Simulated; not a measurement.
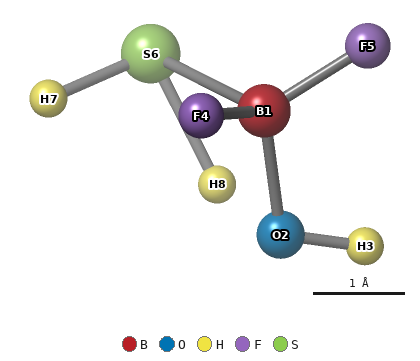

**Figure 1.** The structure as given in the input (ball-and-stick view, seen at a tilt; atoms are numbered from 1 in the order of the input). Bond lengths as drawn: B–F 1.34 to 1.35 Å, B–O 1.52 Å, B–S 2.12 Å, H–O 0.97 Å and H–S 1.35 to 1.62 Å.

Run report: BH3SOF2, molecular dynamics (part 1 of 5)

System: BH3SOF2.
Method: RKS r2SCAN/def2-SVP.

It belongs to a series of runs on one base structure; here: dynamics from the highest image of the converged band. Figures and captions count atoms from 1; the log counts them from 0 in places.

Input:
```yaml
crystal:
  periodic: [false, false, false]
  atoms:
    - { symbol: B, position_ang: [0.059509, 0.282436, 0.24997] }
    - { symbol: O, position_ang: [-0.213617, -0.236564, 1.651871] }
    - { symbol: H, position_ang: [-1.055856, -0.719732, 1.673841] }
    - { symbol: F, position_ang: [1.306035, 0.020979, -0.168331] }
    - { symbol: F, position_ang: [-0.964708, 0.012095, -0.585437] }
    - { symbol: S, position_ang: [-0.095465, 2.288806, 0.917023] }
    - { symbol: H, position_ang: [1.205331, 2.369487, 1.276916] }
    - { symbol: H, position_ang: [-0.348927, 1.010793, 1.874846] }
basis:
  gaussian: { orbitals: def2-SVP }
hamiltonian:
  xc: r2scan
md:
  timestep: 0.5
  n_steps: 200
  ensemble: nve
  temperature: 100.0
  initial_velocities: maxwell_boltzmann
  seed: 5083
```

Run as:
```bash
dft run input.yaml --threads 2 --pin off --max-ram 3072MiB --backend cpu --events-out ev --progress --plain --runs-dir out
```

Log:
```
Engine: dft, x86_64-unknown-linux-gnu
Functional definition: r2SCAN
  parameter k0 = 0.174
  parameter k1 = 0.065
  parameter a1 = 4.9479
  exchange = r2scan_x(k0 = k0, k1 = k1, a1 = a1)
  correlation = r2scan_c
972 factors; their error is unknown
mean field evaluation 1: about -19026.5222 eV, gradient 5.3e1 eV
mean field evaluation 2: about -19017.5443 eV, gradient 8.9e1 eV
mean field evaluation 4: about -19031.0263 eV, gradient 3.5e0 eV
mean field evaluation 8: about -19031.0532 eV, gradient 7.1e-2 eV
mean field evaluation 16: about -19031.0049 eV, gradient 3.7e-5 eV
mean field -19031.00486689 eV, -699.3765291799 hartree, gradient 3.7e-5 eV, S^2 0.000000; 0 other end points of the search recorded, 0 dependent functions left out
the calculation of the forces begins
reference -19031.00487478 eV, -699.3765294699 hartree; 25, 25 occupied and 64, 64 virtual orbitals, 972 factors
md step     0: t =     0.00 fs  T =   100.0 K  F+E_penalty+E_count = -19031.00486689 eV  E_kin = 0.077556 eV  conserved = -19030.92731089 eV  (28 SCF iters)
these checks for a lower state are left out or cut short: starts, cluster_reference, orbital_swaps, neighbouring_geometries, increment
972 factors; their error is unknown
mean field -19031.00360753 eV, -699.3764828993 hartree, gradient 7.0e-6 eV, S^2 0.000000; 0 other end points of the search recorded, 0 dependent functions left out
the calculation of the forces begins
reference -19031.00361543 eV, -699.3764831896 hartree; 25, 25 occupied and 64, 64 virtual orbitals, 972 factors
md step     1: t =     0.50 fs  T =    98.4 K  F+E_penalty+E_count = -19031.00360753 eV  E_kin = 0.076331 eV  conserved = -19030.92727618 eV  (31 SCF iters)
[... from here on the SCF iterations and repeated set-up lines of each step are left out, up to the last step ...]
md step     2: t =     1.00 fs  T =    94.4 K  F+E_penalty+E_count = -19031.00040481 eV  E_kin = 0.073209 eV  conserved = -19030.92719581 eV  (30 SCF iters)
md step     3: t =     1.50 fs  T =    89.5 K  F+E_penalty+E_count = -19030.99650708 eV  E_kin = 0.069400 eV  conserved = -19030.92710744 eV  (30 SCF iters)
md step     4: t =     2.00 fs  T =    85.4 K  F+E_penalty+E_count = -19030.99330057 eV  E_kin = 0.066254 eV  conserved = -19030.92704659 eV  (31 SCF iters)
md step     5: t =     2.50 fs  T =    83.4 K  F+E_penalty+E_count = -19030.99174544 eV  E_kin = 0.064710 eV  conserved = -19030.92703496 eV  (31 SCF iters)
md step     6: t =     3.00 fs  T =    83.7 K  F+E_penalty+E_count = -19030.99202692 eV  E_kin = 0.064951 eV  conserved = -19030.92707562 eV  (31 SCF iters)
md step     7: t =     3.50 fs  T =    85.6 K  F+E_penalty+E_count = -19030.99350693 eV  E_kin = 0.066355 eV  conserved = -19030.92715232 eV  (31 SCF iters)
md step     8: t =     4.00 fs  T =    87.4 K  F+E_penalty+E_count = -19030.99498563 eV  E_kin = 0.067752 eV  conserved = -19030.92723333 eV  (30 SCF iters)
md step     9: t =     4.50 fs  T =    87.6 K  F+E_penalty+E_count = -19030.99520793 eV  E_kin = 0.067927 eV  conserved = -19030.92728062 eV  (31 SCF iters)
md step    10: t =     5.00 fs  T =    85.3 K  F+E_penalty+E_count = -19030.99345798 eV  E_kin = 0.066192 eV  conserved = -19030.92726594 eV  (31 SCF iters)
md step    11: t =     5.50 fs  T =    81.0 K  F+E_penalty+E_count = -19030.98998614 eV  E_kin = 0.062797 eV  conserved = -19030.92718895 eV  (30 SCF iters)
md step    12: t =     6.00 fs  T =    76.0 K  F+E_penalty+E_count = -19030.98599601 eV  E_kin = 0.058911 eV  conserved = -19030.92708503 eV  (31 SCF iters)
md step    13: t =     6.50 fs  T =    72.3 K  F+E_penalty+E_count = -19030.98308999 eV  E_kin = 0.056080 eV  conserved = -19030.92700994 eV  (31 SCF iters)
md step    14: t =     7.00 fs  T =    71.4 K  F+E_penalty+E_count = -19030.98241701 eV  E_kin = 0.055411 eV  conserved = -19030.92700607 eV  (31 SCF iters)
md step    15: t =     7.50 fs  T =    73.5 K  F+E_penalty+E_count = -19030.98404032 eV  E_kin = 0.056968 eV  conserved = -19030.92707197 eV  (30 SCF iters)
md step    16: t =     8.00 fs  T =    77.1 K  F+E_penalty+E_count = -19030.98695994 eV  E_kin = 0.059797 eV  conserved = -19030.92716298 eV  (31 SCF iters)
md step    17: t =     8.50 fs  T =    80.6 K  F+E_penalty+E_count = -19030.98977057 eV  E_kin = 0.062546 eV  conserved = -19030.92722481 eV  (31 SCF iters)
md step    18: t =     9.00 fs  T =    82.9 K  F+E_penalty+E_count = -19030.99149289 eV  E_kin = 0.064267 eV  conserved = -19030.92722581 eV  (29 SCF iters)
md step    19: t =     9.50 fs  T =    83.7 K  F+E_penalty+E_count = -19030.99207906 eV  E_kin = 0.064910 eV  conserved = -19030.92716878 eV  (30 SCF iters)
md step    20: t =    10.00 fs  T =    84.2 K  F+E_penalty+E_count = -19030.99238792 eV  E_kin = 0.065305 eV  conserved = -19030.92708251 eV  (29 SCF iters)
md step    21: t =    10.50 fs  T =    86.1 K  F+E_penalty+E_count = -19030.99375194 eV  E_kin = 0.066749 eV  conserved = -19030.92700342 eV  (29 SCF iters)
md step    22: t =    11.00 fs  T =    90.8 K  F+E_penalty+E_count = -19030.99740936 eV  E_kin = 0.070449 eV  conserved = -19030.92696068 eV  (30 SCF iters)
md step    23: t =    11.50 fs  T =    99.4 K  F+E_penalty+E_count = -19031.00404029 eV  E_kin = 0.077072 eV  conserved = -19030.92696812 eV  (30 SCF iters)
md step    24: t =    12.00 fs  T =   111.6 K  F+E_penalty+E_count = -19031.01354414 eV  E_kin = 0.086522 eV  conserved = -19030.92702179 eV  (30 SCF iters)
md step    25: t =    12.50 fs  T =   126.4 K  F+E_penalty+E_count = -19031.02510465 eV  E_kin = 0.098003 eV  conserved = -19030.92710123 eV  (29 SCF iters)
md step    26: t =    13.00 fs  T =   142.3 K  F+E_penalty+E_count = -19031.03752145 eV  E_kin = 0.110346 eV  conserved = -19030.92717502 eV  (28 SCF iters)
md step    27: t =    13.50 fs  T =   158.0 K  F+E_penalty+E_count = -19031.04971429 eV  E_kin = 0.122504 eV  conserved = -19030.92721068 eV  (29 SCF iters)
md step    28: t =    14.00 fs  T =   172.8 K  F+E_penalty+E_count = -19031.06122305 eV  E_kin = 0.134031 eV  conserved = -19030.92719251 eV  (29 SCF iters)
md step    29: t =    14.50 fs  T =   187.4 K  F+E_penalty+E_count = -19031.07244419 eV  E_kin = 0.145309 eV  conserved = -19030.92713508 eV  (29 SCF iters)
md step    30: t =    15.00 fs  T =   202.8 K  F+E_penalty+E_count = -19031.08439500 eV  E_kin = 0.157312 eV  conserved = -19030.92708330 eV  (29 SCF iters)
md step    31: t =    15.50 fs  T =   220.4 K  F+E_penalty+E_count = -19031.09802587 eV  E_kin = 0.170938 eV  conserved = -19030.92708820 eV  (29 SCF iters)
md step    32: t =    16.00 fs  T =   240.2 K  F+E_penalty+E_count = -19031.11345177 eV  E_kin = 0.186282 eV  conserved = -19030.92716969 eV  (28 SCF iters)
md step    33: t =    16.50 fs  T =   260.9 K  F+E_penalty+E_count = -19031.12965195 eV  E_kin = 0.202356 eV  conserved = -19030.92729598 eV  (29 SCF iters)
md step    34: t =    17.00 fs  T =   280.5 K  F+E_penalty+E_count = -19031.14494076 eV  E_kin = 0.217542 eV  conserved = -19030.92739857 eV  (30 SCF iters)
md step    35: t =    17.50 fs  T =   297.3 K  F+E_penalty+E_count = -19031.15797270 eV  E_kin = 0.230556 eV  conserved = -19030.92741683 eV  (29 SCF iters)
md step    36: t =    18.00 fs  T =   311.1 K  F+E_penalty+E_count = -19031.16863011 eV  E_kin = 0.241291 eV  conserved = -19030.92733878 eV  (28 SCF iters)
md step    37: t =    18.50 fs  T =   323.6 K  F+E_penalty+E_count = -19031.17819063 eV  E_kin = 0.250979 eV  conserved = -19030.92721195 eV  (29 SCF iters)
md step    38: t =    19.00 fs  T =   337.2 K  F+E_penalty+E_count = -19031.18862233 eV  E_kin = 0.261508 eV  conserved = -19030.92711467 eV  (28 SCF iters)
md step    39: t =    19.50 fs  T =   353.7 K  F+E_penalty+E_count = -19031.20141797 eV  E_kin = 0.274308 eV  conserved = -19030.92710984 eV  (28 SCF iters)
md step    40: t =    20.00 fs  T =   373.2 K  F+E_penalty+E_count = -19031.21666895 eV  E_kin = 0.289462 eV  conserved = -19030.92720682 eV  (29 SCF iters)
md step    41: t =    20.50 fs  T =   394.0 K  F+E_penalty+E_count = -19031.23292646 eV  E_kin = 0.305566 eV  conserved = -19030.92736086 eV  (28 SCF iters)
md step    42: t =    21.00 fs  T =   413.1 K  F+E_penalty+E_count = -19031.24787375 eV  E_kin = 0.320371 eV  conserved = -19030.92750234 eV  (29 SCF iters)
md step    43: t =    21.50 fs  T =   427.8 K  F+E_penalty+E_count = -19031.25937749 eV  E_kin = 0.331804 eV  conserved = -19030.92757376 eV  (28 SCF iters)
md step    44: t =    22.00 fs  T =   436.9 K  F+E_penalty+E_count = -19031.26638896 eV  E_kin = 0.338842 eV  conserved = -19030.92754680 eV  (29 SCF iters)
md step    45: t =    22.50 fs  T =   440.9 K  F+E_penalty+E_count = -19031.26940138 eV  E_kin = 0.341976 eV  conserved = -19030.92742507 eV  (29 SCF iters)
md step    46: t =    23.00 fs  T =   442.5 K  F+E_penalty+E_count = -19031.27039337 eV  E_kin = 0.343151 eV  conserved = -19030.92724261 eV  (29 SCF iters)
md step    47: t =    23.50 fs  T =   445.1 K  F+E_penalty+E_count = -19031.27227476 eV  E_kin = 0.345214 eV  conserved = -19030.92706091 eV  (29 SCF iters)
md step    48: t =    24.00 fs  T =   452.5 K  F+E_penalty+E_count = -19031.27789702 eV  E_kin = 0.350939 eV  conserved = -19030.92695829 eV  (28 SCF iters)
md step    49: t =    24.50 fs  T =   466.6 K  F+E_penalty+E_count = -19031.28884178 eV  E_kin = 0.361844 eV  conserved = -19030.92699815 eV  (28 SCF iters)
md step    50: t =    25.00 fs  T =   486.4 K  F+E_penalty+E_count = -19031.30446071 eV  E_kin = 0.377267 eV  conserved = -19030.92719413 eV  (29 SCF iters)
md step    51: t =    25.50 fs  T =   508.3 K  F+E_penalty+E_count = -19031.32170393 eV  E_kin = 0.394212 eV  conserved = -19030.92749169 eV  (27 SCF iters)
md step    52: t =    26.00 fs  T =   526.4 K  F+E_penalty+E_count = -19031.33600654 eV  E_kin = 0.408226 eV  conserved = -19030.92778018 eV  (29 SCF iters)
md step    53: t =    26.50 fs  T =   535.2 K  F+E_penalty+E_count = -19031.34303879 eV  E_kin = 0.415111 eV  conserved = -19030.92792827 eV  (27 SCF iters)
md step    54: t =    27.00 fs  T =   532.4 K  F+E_penalty+E_count = -19031.34071601 eV  E_kin = 0.412871 eV  conserved = -19030.92784487 eV  (27 SCF iters)
md step    55: t =    27.50 fs  T =   519.6 K  F+E_penalty+E_count = -19031.33053504 eV  E_kin = 0.402993 eV  conserved = -19030.92754239 eV  (28 SCF iters)
md step    56: t =    28.00 fs  T =   503.0 K  F+E_penalty+E_count = -19031.31728993 eV  E_kin = 0.390125 eV  conserved = -19030.92716505 eV  (28 SCF iters)
md step    57: t =    28.50 fs  T =   489.8 K  F+E_penalty+E_count = -19031.30681258 eV  E_kin = 0.379883 eV  conserved = -19030.92693003 eV  (28 SCF iters)
md step    58: t =    29.00 fs  T =   484.4 K  F+E_penalty+E_count = -19031.30269864 eV  E_kin = 0.375716 eV  conserved = -19030.92698285 eV  (28 SCF iters)
md step    59: t =    29.50 fs  T =   485.9 K  F+E_penalty+E_count = -19031.30415040 eV  E_kin = 0.376867 eV  conserved = -19030.92728360 eV  (27 SCF iters)
md step    60: t =    30.00 fs  T =   488.6 K  F+E_penalty+E_count = -19031.30657695 eV  E_kin = 0.378938 eV  conserved = -19030.92763879 eV  (28 SCF iters)
md step    61: t =    30.50 fs  T =   485.6 K  F+E_penalty+E_count = -19031.30449238 eV  E_kin = 0.376648 eV  conserved = -19030.92784454 eV  (29 SCF iters)
md step    62: t =    31.00 fs  T =   473.0 K  F+E_penalty+E_count = -19031.29464065 eV  E_kin = 0.366838 eV  conserved = -19030.92780251 eV  (28 SCF iters)
md step    63: t =    31.50 fs  T =   451.3 K  F+E_penalty+E_count = -19031.27758623 eV  E_kin = 0.350046 eV  conserved = -19030.92753998 eV  (28 SCF iters)
md step    64: t =    32.00 fs  T =   425.7 K  F+E_penalty+E_count = -19031.25735354 eV  E_kin = 0.330181 eV  conserved = -19030.92717272 eV  (27 SCF iters)
md step    65: t =    32.50 fs  T =   403.3 K  F+E_penalty+E_count = -19031.23963830 eV  E_kin = 0.312786 eV  conserved = -19030.92685204 eV  (28 SCF iters)
md step    66: t =    33.00 fs  T =   390.3 K  F+E_penalty+E_count = -19031.22942340 eV  E_kin = 0.302713 eV  conserved = -19030.92671070 eV  (28 SCF iters)
md step    67: t =    33.50 fs  T =   389.5 K  F+E_penalty+E_count = -19031.22890045 eV  E_kin = 0.302093 eV  conserved = -19030.92680792 eV  (28 SCF iters)
md step    68: t =    34.00 fs  T =   399.0 K  F+E_penalty+E_count = -19031.23654994 eV  E_kin = 0.309449 eV  conserved = -19030.92710112 eV  (28 SCF iters)
md step    69: t =    34.50 fs  T =   413.1 K  F+E_penalty+E_count = -19031.24782294 eV  E_kin = 0.320364 eV  conserved = -19030.92745878 eV  (27 SCF iters)
md step    70: t =    35.00 fs  T =   424.8 K  F+E_penalty+E_count = -19031.25720016 eV  E_kin = 0.329487 eV  conserved = -19030.92771344 eV  (27 SCF iters)
md step    71: t =    35.50 fs  T =   429.5 K  F+E_penalty+E_count = -19031.26080870 eV  E_kin = 0.333079 eV  conserved = -19030.92772966 eV  (27 SCF iters)
md step    72: t =    36.00 fs  T =   426.8 K  F+E_penalty+E_count = -19031.25848522 eV  E_kin = 0.331005 eV  conserved = -19030.92748014 eV  (28 SCF iters)
md step    73: t =    36.50 fs  T =   421.7 K  F+E_penalty+E_count = -19031.25411292 eV  E_kin = 0.327017 eV  conserved = -19030.92709628 eV  (29 SCF iters)
md step    74: t =    37.00 fs  T =   421.3 K  F+E_penalty+E_count = -19031.25353548 eV  E_kin = 0.326708 eV  conserved = -19030.92682735 eV  (28 SCF iters)
md step    75: t =    37.50 fs  T =   430.5 K  F+E_penalty+E_count = -19031.26079036 eV  E_kin = 0.333915 eV  conserved = -19030.92687576 eV  (28 SCF iters)
md step    76: t =    38.00 fs  T =   448.6 K  F+E_penalty+E_count = -19031.27512300 eV  E_kin = 0.347894 eV  conserved = -19030.92722941 eV  (29 SCF iters)
md step    77: t =    38.50 fs  T =   468.7 K  F+E_penalty+E_count = -19031.29116960 eV  E_kin = 0.363500 eV  conserved = -19030.92766998 eV  (29 SCF iters)
md step    78: t =    39.00 fs  T =   482.6 K  F+E_penalty+E_count = -19031.30219472 eV  E_kin = 0.374248 eV  conserved = -19030.92794685 eV  (28 SCF iters)
md step    79: t =    39.50 fs  T =   484.7 K  F+E_penalty+E_count = -19031.30388228 eV  E_kin = 0.375944 eV  conserved = -19030.92793845 eV  (28 SCF iters)
md step    80: t =    40.00 fs  T =   475.3 K  F+E_penalty+E_count = -19031.29627667 eV  E_kin = 0.368594 eV  conserved = -19030.92768292 eV  (28 SCF iters)
md step    81: t =    40.50 fs  T =   459.0 K  F+E_penalty+E_count = -19031.28328319 eV  E_kin = 0.355964 eV  conserved = -19030.92731883 eV  (30 SCF iters)
md step    82: t =    41.00 fs  T =   443.0 K  F+E_penalty+E_count = -19031.27055299 eV  E_kin = 0.343545 eV  conserved = -19030.92700752 eV  (30 SCF iters)
md step    83: t =    41.50 fs  T =   433.3 K  F+E_penalty+E_count = -19031.26295533 eV  E_kin = 0.336085 eV  conserved = -19030.92687032 eV  (29 SCF iters)
md step    84: t =    42.00 fs  T =   432.9 K  F+E_penalty+E_count = -19031.26265670 eV  E_kin = 0.335708 eV  conserved = -19030.92694847 eV  (29 SCF iters)
md step    85: t =    42.50 fs  T =   440.0 K  F+E_penalty+E_count = -19031.26845306 eV  E_kin = 0.341257 eV  conserved = -19030.92719557 eV  (28 SCF iters)
md step    86: t =    43.00 fs  T =   450.0 K  F+E_penalty+E_count = -19031.27648924 eV  E_kin = 0.348987 eV  conserved = -19030.92750223 eV  (29 SCF iters)
md step    87: t =    43.50 fs  T =   456.8 K  F+E_penalty+E_count = -19031.28200379 eV  E_kin = 0.354271 eV  conserved = -19030.92773295 eV  (27 SCF iters)
md step    88: t =    44.00 fs  T =   456.1 K  F+E_penalty+E_count = -19031.28148750 eV  E_kin = 0.353719 eV  conserved = -19030.92776814 eV  (29 SCF iters)
md step    89: t =    44.50 fs  T =   447.4 K  F+E_penalty+E_count = -19031.27455281 eV  E_kin = 0.346999 eV  conserved = -19030.92755385 eV  (30 SCF iters)
md step    90: t =    45.00 fs  T =   435.2 K  F+E_penalty+E_count = -19031.26468997 eV  E_kin = 0.337531 eV  conserved = -19030.92715932 eV  (29 SCF iters)
md step    91: t =    45.50 fs  T =   427.2 K  F+E_penalty+E_count = -19031.25808383 eV  E_kin = 0.331297 eV  conserved = -19030.92678711 eV  (29 SCF iters)
md step    92: t =    46.00 fs  T =   430.4 K  F+E_penalty+E_count = -19031.26045992 eV  E_kin = 0.333788 eV  conserved = -19030.92667180 eV  (28 SCF iters)
md step    93: t =    46.50 fs  T =   447.0 K  F+E_penalty+E_count = -19031.27355917 eV  E_kin = 0.346655 eV  conserved = -19030.92690444 eV  (28 SCF iters)
md step    94: t =    47.00 fs  T =   472.5 K  F+E_penalty+E_count = -19031.29379252 eV  E_kin = 0.366441 eV  conserved = -19030.92735154 eV  (29 SCF iters)
md step    95: t =    47.50 fs  T =   498.3 K  F+E_penalty+E_count = -19031.31424040 eV  E_kin = 0.386483 eV  conserved = -19030.92775752 eV  (28 SCF iters)
md step    96: t =    48.00 fs  T =   516.5 K  F+E_penalty+E_count = -19031.32851309 eV  E_kin = 0.400588 eV  conserved = -19030.92792506 eV  (27 SCF iters)
md step    97: t =    48.50 fs  T =   523.5 K  F+E_penalty+E_count = -19031.33382689 eV  E_kin = 0.406017 eV  conserved = -19030.92781035 eV  (27 SCF iters)
md step    98: t =    49.00 fs  T =   521.3 K  F+E_penalty+E_count = -19031.33177664 eV  E_kin = 0.404271 eV  conserved = -19030.92750603 eV  (28 SCF iters)
md step    99: t =    49.50 fs  T =   515.5 K  F+E_penalty+E_count = -19031.32696639 eV  E_kin = 0.399795 eV  conserved = -19030.92717134 eV  (29 SCF iters)
md step   100: t =    50.00 fs  T =   512.6 K  F+E_penalty+E_count = -19031.32453890 eV  E_kin = 0.397579 eV  conserved = -19030.92696016 eV  (29 SCF iters)
md step   101: t =    50.50 fs  T =   516.8 K  F+E_penalty+E_count = -19031.32775844 eV  E_kin = 0.400797 eV  conserved = -19030.92696194 eV  (28 SCF iters)
md step   102: t =    51.00 fs  T =   527.9 K  F+E_penalty+E_count = -19031.33659199 eV  E_kin = 0.409421 eV  conserved = -19030.92717136 eV  (29 SCF iters)
md step   103: t =    51.50 fs  T =   541.9 K  F+E_penalty+E_count = -19031.34778151 eV  E_kin = 0.420286 eV  conserved = -19030.92749573 eV  (29 SCF iters)
md step   104: t =    52.00 fs  T =   552.5 K  F+E_penalty+E_count = -19031.35630244 eV  E_kin = 0.428511 eV  conserved = -19030.92779174 eV  (29 SCF iters)
md step   105: t =    52.50 fs  T =   554.1 K  F+E_penalty+E_count = -19031.35763383 eV  E_kin = 0.429721 eV  conserved = -19030.92791270 eV  (29 SCF iters)
md step   106: t =    53.00 fs  T =   544.5 K  F+E_penalty+E_count = -19031.35005248 eV  E_kin = 0.422286 eV  conserved = -19030.92776603 eV  (28 SCF iters)
md step   107: t =    53.50 fs  T =   526.9 K  F+E_penalty+E_count = -19031.33599627 eV  E_kin = 0.408612 eV  conserved = -19030.92738393 eV  (29 SCF iters)
md step   108: t =    54.00 fs  T =   508.6 K  F+E_penalty+E_count = -19031.32144369 eV  E_kin = 0.394485 eV  conserved = -19030.92695868 eV  (29 SCF iters)
md step   109: t =    54.50 fs  T =   497.9 K  F+E_penalty+E_count = -19031.31290297 eV  E_kin = 0.386144 eV  conserved = -19030.92675863 eV  (28 SCF iters)
md step   110: t =    55.00 fs  T =   498.3 K  F+E_penalty+E_count = -19031.31338710 eV  E_kin = 0.386457 eV  conserved = -19030.92692985 eV  (30 SCF iters)
md step   111: t =    55.50 fs  T =   506.6 K  F+E_penalty+E_count = -19031.32027897 eV  E_kin = 0.392917 eV  conserved = -19030.92736243 eV  (28 SCF iters)
md step   112: t =    56.00 fs  T =   514.7 K  F+E_penalty+E_count = -19031.32697605 eV  E_kin = 0.399200 eV  conserved = -19030.92777624 eV  (28 SCF iters)
md step   113: t =    56.50 fs  T =   514.7 K  F+E_penalty+E_count = -19031.32708650 eV  E_kin = 0.399152 eV  conserved = -19030.92793431 eV  (29 SCF iters)
```

Timing: the r2SCAN/def2-SVP dynamics run behind this (8 atoms in its input) took 7.1 min of wall time on 2 threads of AMD EPYC 7R43 (Zen 3), with a peak memory of 0.15 GiB. The host was shared with other jobs. The program was a development build.
